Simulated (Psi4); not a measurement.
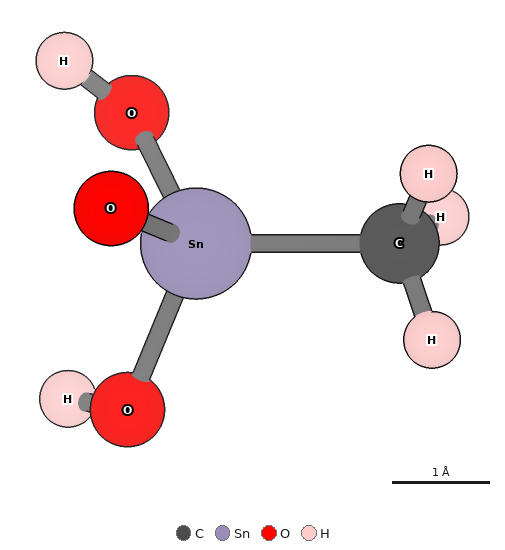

*The input geometry (ball-and-stick view, seen at a tilt). Sticks mark near contacts.*

# Single-point calculation, with input and output: CH5O3Sn

CH5O3Sn, multiplicity 2, computed with PBE0/def2-TZVP, UKS, dispersion D4, core potentials def2 (Psi4 1.11).

## Input (run.py)
```python
import psi4
from rdkit import Chem

psi4.set_memory(1600000000)
psi4.set_num_threads(1)
psi4.set_output_file('ch5o3sn.out', False)

rd = Chem.SDMolSupplier('ch5o3sn.sdf', removeHs=False, sanitize=False)[0]
xyz = rd.GetConformer().GetPositions()
atoms = '\n'.join(f'{a.GetSymbol()} {x:.4f} {y:.4f} {z:.4f}' for a, (x, y, z) in zip(rd.GetAtoms(), xyz))
geom = psi4.geometry('0 2\n' + atoms + '\nsymmetry c1')

psi4.set_options({
    'reference': 'uks',
})

e_tot, wfn = psi4.energy('pbe0-d4/def2-TZVP', molecule=geom, return_wfn=True)
print(f'pbe0-d4/def2-TZVP energy: {e_tot:.10f} Eh')
```

## File ch5o3sn.sdf
```

     RDKit          3D

 10  9  0  0  0  0  0  0  0  0999 V2000
   -1.6348    0.8215    0.1612 C   0  0  0  0  0  0  0  0  0  0  0  0
    0.2422   -0.1215   -0.0239 Sn  0  0  0  0  0  4  0  0  0  0  0  0
    0.6584   -1.2741    1.5051 O   0  0  0  0  0  0  0  0  0  0  0  0
    1.7180    1.1602   -0.1602 O   0  0  0  0  0  1  0  0  0  0  0  0
    0.3586   -1.2599   -1.6145 O   0  0  0  0  0  0  0  0  0  0  0  0
   -1.5124    1.7512    0.7149 H   0  0  0  0  0  0  0  0  0  0  0  0
   -2.0268    1.0311   -0.8329 H   0  0  0  0  0  0  0  0  0  0  0  0
   -2.3142    0.1588    0.6953 H   0  0  0  0  0  0  0  0  0  0  0  0
    1.5324   -1.0934    1.8613 H   0  0  0  0  0  0  0  0  0  0  0  0
    0.6853   -2.1383   -1.4020 H   0  0  0  0  0  0  0  0  0  0  0  0
  2  1  1  0
  3  2  1  0
  4  2  1  0
  5  2  1  0
  6  1  1  0
  7  1  1  0
  8  1  1  0
  9  3  1  0
 10  5  1  0
M  RAD  1   4   2
M  END
$$$$
```

Run as:
```bash
python run.py
```

## Log
```
Psi4 1.11 release

   => Loading Basis Set <=

    Name: DEF2-TZVP
    Role: ORBITAL
    Keyword: BASIS

    !!!  WARNING: ECP capability is in beta. Please check occupations closely.  !!!

   => PBE0-D4(BJ,EEQ)ATM: Empirical Dispersion <=

        a1 =       0.400856
        a2 =       5.029288
       alp =      16.000000
        s6 =       1.000000
        s8 =       1.200655
        s9 =       1.000000
        ga =       3.000000
        gc =       2.000000
        wf =       6.000000

         ---------------------------------------------------------
                                   SCF
                              UKS Reference
                        1 Threads,   1525 MiB Core
         ---------------------------------------------------------

  ==> Geometry <==

    Molecular point group: c1
    Full point group: C1

    Geometry (in Angstrom), charge = 0, multiplicity = 2:

       Center              X                  Y                   Z               Mass
    ------------   -----------------  -----------------  -----------------  -----------------
         C           -1.902499708730     0.967378864251     0.183905182440    12.000000000000
         SN          -0.025499708730     0.024378864251    -0.001194817560   119.902201630000
         O            0.390700291270    -1.128221135749     1.527805182440    15.994914619570
         O            1.450300291270     1.306078864251    -0.137494817560    15.994914619570
         O            0.090900291270    -1.114021135749    -1.591794817560    15.994914619570
         H           -1.780099708730     1.897078864251     0.737605182440     1.007825032230
         H           -2.294499708730     1.176978864251    -0.810194817560     1.007825032230
         H           -2.581899708730     0.304678864251     0.718005182440     1.007825032230
         H            1.264700291270    -0.947521135749     1.884005182440     1.007825032230
         H            0.417600291270    -1.992421135749    -1.379294817560     1.007825032230

  Running in c1 symmetry.

  Rotational constants: A =      0.10019  B =      0.09116  C =      0.08895 [cm^-1]
  Rotational constants: A =   3003.57042  B =   2732.88796  C =   2666.72698 [MHz]
  Nuclear repulsion =  289.140463053831752

  Charge       = 0
  Multiplicity = 2
  Electrons    = 57
  Nalpha       = 29
  Nbeta        = 28

  ==> Algorithm <==

  SCF Algorithm Type is DF.
  DIIS enabled.
  MOM disabled.
  Fractional occupation disabled.
  Guess Type is SAD.
  Energy threshold   = 1.00e-06
  Density threshold  = 1.00e-06
  Integral threshold = 1.00e-12

  ==> Primary Basis <==

  Basis Set: DEF2-TZVP
    Blend: DEF2-TZVP
    Number of shells: 80
    Number of basis functions: 204
    Number of Cartesian functions: 233
    Spherical Harmonics?: true
    Max angular momentum: 3

  Core potential: DEF2-TZVP
    Number of shells: 4
    Number of ECP primitives: 18
    Number of ECP core electrons: 28
    Max angular momentum: 3

  ==> DFT Potential <==

   => LibXC <=

    Version 7.1.2

   => Composite Functional: PBE0-D4BJEEQATM <=

    PBE0-d4bjeeqatm Hyb-GGA Exchange-Correlation Functional

    Deriv               =              1
    GGA                 =           TRUE
    Meta                =          FALSE

    Exchange Hybrid     =           TRUE
    MP2 Hybrid          =          FALSE

   => Exchange Functionals <=

    0.7500   Perdew, Burke & Ernzerhof

   => Exact (HF) Exchange <=

    0.2500               HF

   => Correlation Functionals <=

    1.0000   Perdew, Burke & Ernzerhof

   => LibXC Density Thresholds  <==

    XC_HYB_GGA_XC_PBEH:  1.00E-15

   => Molecular Quadrature <=

    Radial Scheme          =       TREUTLER
    Pruning Scheme         =           NONE
    Nuclear Scheme         =       TREUTLER

    Blocking Scheme        =         OCTREE
    BS radius alpha        =              1
    Pruning alpha          =              1
    Radial Points          =             75
    Spherical Points       =            302
    Total Points           =         216650
    Total Blocks           =           1660
    Max Points             =            256
    Max Functions          =            196
    Weights Tolerance      =       1.00E-15

   => Loading Basis Set <=

    Name: (DEF2-TZVP AUX)
    Role: JKFIT
    Keyword: DF_BASIS_SCF

  ==> Integral Setup <==

  DFHelper Memory: AOs need 0.195 GiB; user supplied 0.289 GiB.
  SCF_SUBTYPE=INCORE selected. In-core MEM_DF algorithm will be used.
  Using in-core AOs.

  ==> MemDFJK: Density-Fitted J/K Matrices <==

    J tasked:                   Yes
    K tasked:                   Yes
    wK tasked:                   No
    Memory [MiB]:               295
    Algorithm:                 Core
    Schwarz Cutoff:           1E-12
    Mask sparsity (%):       4.6040
    Fitting Condition:        1E-10

   => Auxiliary Basis Set <=

  Basis Set: (DEF2-TZVP AUX)
    Blend: DEF2-UNIVERSAL-JKFIT
    Number of shells: 176
    Number of basis functions: 614
    Number of Cartesian functions: 777
    Spherical Harmonics?: true
    Max angular momentum: 5

  Cached 100.0% of DFT collocation blocks in 0.829 [GiB].

  Minimum eigenvalue in the overlap matrix is 1.0448858707E-03.
  Reciprocal condition number of the overlap matrix is 1.4953806563E-04.
    Using symmetric orthogonalization.

  ==> Pre-Iterations <==

  SCF Guess: Superposition of Atomic Densities via on-the-fly atomic UHF (no occupation information).

 WARNING: Atomic UHF is not converging! Try casting from a smaller basis or call Rob at CCMST.
   -------------------------
    Irrep   Nso     Nmo
   -------------------------
     A        204     204
   -------------------------
    Total     204     204
   -------------------------

  ==> Iterations <==

                           Total Energy        Delta E     RMS |[F,P]|

   @DF-UKS iter SAD:  -478.67605154005952   -4.78676e+02   0.00000e+00
   @DF-UKS iter   1:  -480.27253381229281   -1.59648e+00   6.18886e-03 DIIS/ADIIS
   @DF-UKS iter   2:  -479.61566069495922    6.56873e-01   8.55436e-03 DIIS/ADIIS
   @DF-UKS iter   3:  -480.83755513537733   -1.22189e+00   1.94832e-03 DIIS/ADIIS
   @DF-UKS iter   4:  -480.89736993635506   -5.98148e-02   4.47491e-04 DIIS/ADIIS
   @DF-UKS iter   5:  -480.90009045850144   -2.72052e-03   2.00404e-04 DIIS/ADIIS
   @DF-UKS iter   6:  -480.90066377965235   -5.73321e-04   4.63675e-05 DIIS
   @DF-UKS iter   7:  -480.90070359876574   -3.98191e-05   2.40713e-05 DIIS
   @DF-UKS iter   8:  -480.90071783259560   -1.42338e-05   5.89659e-06 DIIS
   @DF-UKS iter   9:  -480.90072115414182   -3.32155e-06   4.30862e-06 DIIS
   @DF-UKS iter  10:  -480.90072400254911   -2.84841e-06   3.71698e-06 DIIS
   @DF-UKS iter  11:  -480.90072611039358   -2.10784e-06   3.52677e-06 DIIS
   @DF-UKS iter  12:  -480.90072961480519   -3.50441e-06   3.34705e-06 DIIS
   @DF-UKS iter  13:  -480.90073859370591   -8.97890e-06   3.22172e-06 DIIS
   @DF-UKS iter  14:  -480.90075865451553   -2.00608e-05   2.97957e-06 DIIS
   @DF-UKS iter  15:  -480.90077988510694   -2.12306e-05   3.05783e-06 DIIS
   @DF-UKS iter  16:  -480.90077956650646    3.18600e-07   3.02107e-06 DIIS
   @DF-UKS iter  17:  -480.90078150038261   -1.93388e-06   3.07706e-06 DIIS
   @DF-UKS iter  18:  -480.90079872830273   -1.72279e-05   2.73667e-06 DIIS
   @DF-UKS iter  19:  -480.90081310511096   -1.43768e-05   2.92350e-06 DIIS
   @DF-UKS iter  20:  -480.90082953325657   -1.64281e-05   7.60120e-06 DIIS
   @DF-UKS iter  21:  -480.90082961524593   -8.19894e-08   8.34384e-06 DIIS
   @DF-UKS iter  22:  -480.90083100378337   -1.38854e-06   1.00745e-05 DIIS
   @DF-UKS iter  23:  -480.90083195351718   -9.49734e-07   8.46992e-06 DIIS
   @DF-UKS iter  24:  -480.90083266579438   -7.12277e-07   6.32876e-06 DIIS
   @DF-UKS iter  25:  -480.90083217067166    4.95123e-07   1.49570e-06 DIIS
   @DF-UKS iter  26:  -480.90083365647865   -1.48581e-06   5.59841e-06 DIIS
   @DF-UKS iter  27:  -480.90083413010552   -4.73627e-07   3.38585e-07 DIIS
  Energy and wave function converged.

  ==> Post-Iterations <==

   Electrons on quadrature grid:
      Nalpha   =   28.9999988031 ; deviation = -1.197e-06
      Nbeta    =   28.0000016222 ; deviation = 1.622e-06
      Ntotal   =   57.0000004253 ; deviation = 4.253e-07

   @Spin Contamination Metric:   3.857298749E-03
   @S^2 Expected:                7.500000000E-01
   @S^2 Observed:                7.538572987E-01
   @S   Expected:                5.000000000E-01
   @S   Observed:                5.000000000E-01

    Orbital Energies [Eh]
    ---------------------

    Alpha Occupied:

       1A    -19.256746     2A    -19.201298     3A    -19.201271
       4A    -10.251931     5A     -5.166726     6A     -3.501244
       7A     -3.500173     8A     -3.498711     9A     -1.094666
      10A     -1.091972    11A     -1.074040    12A     -1.065009
      13A     -1.064726    14A     -1.006103    15A     -0.972260
      16A     -0.961259    17A     -0.741942    18A     -0.541473
      19A     -0.493858    20A     -0.455251    21A     -0.447174
      22A     -0.435562    23A     -0.430602    24A     -0.369913
      25A     -0.366666    26A     -0.363335    27A     -0.336209
      28A     -0.326058    29A     -0.317060

    Alpha Virtual:

      30A     -0.032818    31A      0.026765    32A      0.027052
      33A      0.038709    34A      0.081105    35A      0.094254
      36A      0.096519    37A      0.101425    38A      0.134033
      39A      0.163007    40A      0.166005    41A      0.171914
      42A      0.195885    43A      0.220383    44A      0.224587
      45A      0.273930    46A      0.305084    47A      0.311089
      48A      0.335449    49A      0.348224    50A      0.377873
      51A      0.399545    52A      0.418701    53A      0.444491
      54A      0.446983    55A      0.459215    56A      0.494428
      57A      0.512543    58A      0.513642    59A      0.520821
      60A      0.575782    61A      0.581826    62A      0.599678
      63A      0.613028    64A      0.627698    65A      0.634000
      66A      0.663307    67A      0.670405    68A      0.696005
      69A      0.735823    70A      0.749372    71A      0.798091
      72A      0.821855    73A      0.828290    74A      0.852166
      75A      0.910838    76A      0.917007    77A      0.942003
      78A      1.009411    79A      1.020081    80A      1.021278
      81A      1.061808    82A      1.071006    83A      1.084494
      84A      1.139978    85A      1.149503    86A      1.181096
      87A      1.192305    88A      1.206369    89A      1.321349
      90A      1.354807    91A      1.437424    92A      1.479797
      93A      1.502523    94A      1.506621    95A      1.536869
      96A      1.558263    97A      1.588958    98A      1.594733
      99A      1.666201   100A      1.673303   101A      1.725229
     102A      1.761416   103A      1.793459   104A      1.818503
     105A      1.835223   106A      1.875663   107A      1.906924
     108A      1.909991   109A      2.020104   110A      2.038963
     111A      2.082007   112A      2.096396   113A      2.106574
     114A      2.163353   115A      2.170762   116A      2.209064
     117A      2.281496   118A      2.302077   119A      2.318735
     120A      2.348639   121A      2.359857   122A      2.372175
     123A      2.405219   124A      2.461728   125A      2.469505
     126A      2.494764   127A      2.500594   128A      2.547889
     129A      2.561383   130A      2.571908   131A      2.585282
     132A      2.657492   133A      2.676678   134A      2.696087
     135A      2.709056   136A      2.747676   137A      2.766952
     138A      2.791771   139A      2.825545   140A      2.922155
     141A      2.998134   142A      3.056611   143A      3.125992
     144A      3.128652   145A      3.201460   146A      3.212656
     147A      3.227422   148A      3.341356   149A      3.344508
     150A      3.363155   151A      3.533321   152A      3.543241
     153A      3.557855   154A      3.769050   155A      3.802242
     156A      4.031429   157A      4.214355   158A      4.216091
     159A      4.414675   160A      5.086865   161A      5.089749
     162A      5.104327   163A      5.106416   164A      5.126060
     165A      5.141242   166A      5.157163   167A      5.166882
     168A      5.181793   169A      5.195036   170A      5.208290
     171A      5.214019   172A      5.222566   173A      5.249563
     174A      5.257388   175A      5.424854   176A      5.429128
     177A      5.458652   178A      5.466868   179A      6.188688
     180A      6.198620   181A      6.207416   182A      6.212204
     183A      6.361905   184A      6.379938   185A      6.408547
     186A      6.424020   187A      6.470166   188A      6.490800
     189A      6.521771   190A      6.547586   191A      6.697845
     192A      6.751265   193A      6.765104   194A      7.001075
     195A      7.010258   196A     22.186194   197A     36.708238
     198A     37.034173   199A     37.037948   200A     37.168106
     201A     43.355315   202A     43.528136   203A     43.574276
     204A    113.732472

    Beta Occupied:

       1A    -19.230879     2A    -19.201359     3A    -19.200922
       4A    -10.251670     5A     -5.166561     6A     -3.501172
       7A     -3.500082     8A     -3.498332     9A     -1.091988
      10A     -1.088123    11A     -1.072391    12A     -1.064890
      13A     -1.064674    14A     -0.998862    15A     -0.971910
      16A     -0.894123    17A     -0.740951    18A     -0.538992
      19A     -0.493413    20A     -0.452109    21A     -0.446949
      22A     -0.429631    23A     -0.371285    24A     -0.360670
      25A     -0.354051    26A     -0.324593    27A     -0.319199
      28A     -0.312544

    Beta Virtual:

      29A     -0.153753    30A     -0.028681    31A      0.027925
      32A      0.034660    33A      0.042311    34A      0.082177
      35A      0.094905    36A      0.096803    37A      0.102718
      38A      0.140533    39A      0.163927    40A      0.170546
      41A      0.174490    42A      0.197019    43A      0.221288
      44A      0.226208    45A      0.275614    46A      0.309138
      47A      0.313120    48A      0.337917    49A      0.349483
      50A      0.379650    51A      0.400395    52A      0.421038
      53A      0.446694    54A      0.447674    55A      0.461606
      56A      0.497004    57A      0.513603    58A      0.516603
      59A      0.541769    60A      0.578470    61A      0.593622
      62A      0.604709    63A      0.622302    64A      0.628623
      65A      0.641419    66A      0.664725    67A      0.673925
      68A      0.702691    69A      0.736977    70A      0.751497
      71A      0.803545    72A      0.828299    73A      0.830634
      74A      0.854063    75A      0.911931    76A      0.919632
      77A      0.943592    78A      1.011476    79A      1.021213
      80A      1.023025    81A      1.063054    82A      1.071728
      83A      1.084829    84A      1.141147    85A      1.149974
      86A      1.186017    87A      1.193774    88A      1.207671
      89A      1.321535    90A      1.358149    91A      1.461351
      92A      1.481988    93A      1.503702    94A      1.532141
      95A      1.552035    96A      1.575607    97A      1.594135
      98A      1.609196    99A      1.669739   100A      1.680933
     101A      1.728905   102A      1.787585   103A      1.796011
     104A      1.831406   105A      1.842859   106A      1.879057
     107A      1.908981   108A      1.913871   109A      2.021249
     110A      2.039675   111A      2.087685   112A      2.097803
     113A      2.106969   114A      2.164236   115A      2.171121
     116A      2.216725   117A      2.282027   118A      2.303198
     119A      2.320092   120A      2.349782   121A      2.360129
     122A      2.373559   123A      2.405892   124A      2.465156
     125A      2.481306   126A      2.498960   127A      2.503756
     128A      2.557634   129A      2.565895   130A      2.578198
     131A      2.588493   132A      2.678527   133A      2.688040
     134A      2.699985   135A      2.730357   136A      2.762332
     137A      2.775754   138A      2.804173   139A      2.832724
     140A      2.930382   141A      3.010106   142A      3.072817
     143A      3.127794   144A      3.129895   145A      3.209614
     146A      3.214973   147A      3.229276   148A      3.341810
     149A      3.356799   150A      3.364222   151A      3.535439
     152A      3.543939   153A      3.558940   154A      3.769409
     155A      3.802507   156A      4.033158   157A      4.214687
     158A      4.216507   159A      4.415015   160A      5.125695
     161A      5.134063   162A      5.141357   163A      5.160535
     164A      5.164811   165A      5.167360   166A      5.174691
     167A      5.183683   168A      5.194995   169A      5.214399
     170A      5.220394   171A      5.228059   172A      5.231824
     173A      5.260151   174A      5.267431   175A      5.425030
     176A      5.429469   177A      5.459076   178A      5.467432
     179A      6.201676   180A      6.205146   181A      6.287162
     182A      6.305002   183A      6.368012   184A      6.399343
     185A      6.431590   186A      6.472081   187A      6.480185
     188A      6.493493   189A      6.529998   190A      6.551850
     191A      6.736363   192A      6.754116   193A      6.766086
     194A      7.001240   195A      7.010569   196A     22.186461
     197A     36.708339   198A     37.034108   199A     37.037958
     200A     37.168322   201A     43.377341   202A     43.530768
     203A     43.574509   204A    113.732532

    Final Occupation by Irrep:
              A
    DOCC [    28 ]
    SOCC [     1 ]
    NA   [    29 ]
    NB   [    28 ]

  @DF-UKS Final Energy:  -480.90083413010552

   => Energetics <=

    Nuclear Repulsion Energy =            289.1404630538317519
    One-Electron Energy =               -1318.1936881120368525
    Two-Electron Energy =                 586.8753220281873837
    DFT Exchange-Correlation Energy =     -38.7167705771116175
    Empirical Dispersion Energy =          -0.0061605229762527
    VV10 Nonlocal Energy =                  0.0000000000000000
    Total Energy =                       -480.9008341301055225

  UHF NO Occupations:
  HONO-2 :   27  A 1.9994975
  HONO-1 :   28  A 1.9991060
  HONO-0 :   29  A 1.0000000
  LUNO+0 :   30  A 0.0008940
  LUNO+1 :   31  A 0.0005025
  LUNO+2 :   32  A 0.0003682
  LUNO+3 :   33  A 0.0001546

Computation Completed

Properties will be evaluated at   0.000000,   0.000000,   0.000000 [a0]

Properties computed using the SCF density matrix

 Multipole Moments:

 ------------------------------------------------------------------------------------
     Multipole            Electronic (a.u.)      Nuclear  (a.u.)        Total (a.u.)
 ------------------------------------------------------------------------------------

 L = 1.  Multiply by 2.5417464519 to convert [e a0] to [Debye]
 Dipole X            :          2.2376471           -2.8251092           -0.5874620
 Dipole Y            :          1.3837069           -1.3415255            0.0421814
 Dipole Z            :         -0.7385795            1.1629288            0.4243493
 Magnitude           :                                                    0.7259224

 ------------------------------------------------------------------------------------

	total time  =         72 seconds =       1.20 minutes
```

## Standard output
```
pbe0-d4/def2-TZVP energy: -480.9008341301 Eh
```

## Key numbers

| quantity | value |
| --- | --- |
| outcome | converged |
| total energy | −480.900834 hartree |
| dispersion energy | −0.006161 hartree |
| basis functions | 204 |
| ⟨S²⟩ | 0.754 |
| dipole moment | 1.85 D |
| hardware | 1 thread of AMD EPYC (Zen 3), 192 GiB of memory available, shared host |
| wall time | 74 s |
| peak memory | 1.3 GiB |
